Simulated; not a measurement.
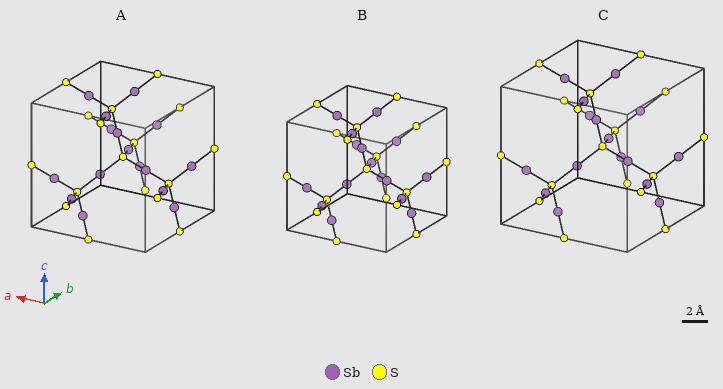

3 geometries from one relaxation of a crystal of Sb2S (built on the beta-cristobalite_227 type) (coarse preliminary run), in shuffled order. Style: ball-and-stick. Shown: the conventional cell (4 times the calculation's cell), from a free direction. Lengths and directions refer to the drawn axes.

Case: anti-beta-cristobalite type (Fd-3m, No. 227).

The calculation used an electronic-structure code, DFT PBE, scalar-relativistic, plane waves, PAW. (plane-wave cutoff 420 eV; k-point mesh 4 × 4 × 4; occupations gaussian; smearing width 0.1 eV; no spin polarisation; cell and atoms relaxed; force threshold 0.04 eV/Å; at most 70 steps)

### Order the frames from highest to lowest energy.

B, A, C. They are steps 0, 3, 9, at +3144 meV per atom, +494 meV per atom relative to the last. No atom moves by more than 0.005 Å relative to the cell. The drawn cell changes as follows: a = b = c 9.388 → 11.944 Å (+27.2 %); the volume changes by +105.9 %. Some distances before and after: S–Sb 2.033 → 2.586 Å. The space group stays Fd-3m (No. 227). Over 7 accepted moves (9 points after the start) the energy falls by 3144 meV per atom. All forces vanish by symmetry, so only the cell relaxes. Pressure: 50.30 GPa at the start and 0.32 GPa at the end. At 2 points the geometry stayed and the basis and grid were re-selected for the new cell (energy shift of 145 meV per atom at most each time).

Cost: the PBE cell relaxation behind this (6 atoms in its input) took 58 s on one thread of Arm Neoverse V2, with a peak memory of 0.62 GiB. Launch command: `dft run input.yaml --threads 1 --pin off --max-ram 2560MiB --backend cpu --events-out ev --progress --plain --runs-dir out`. The host was shared, and the program was a development build.
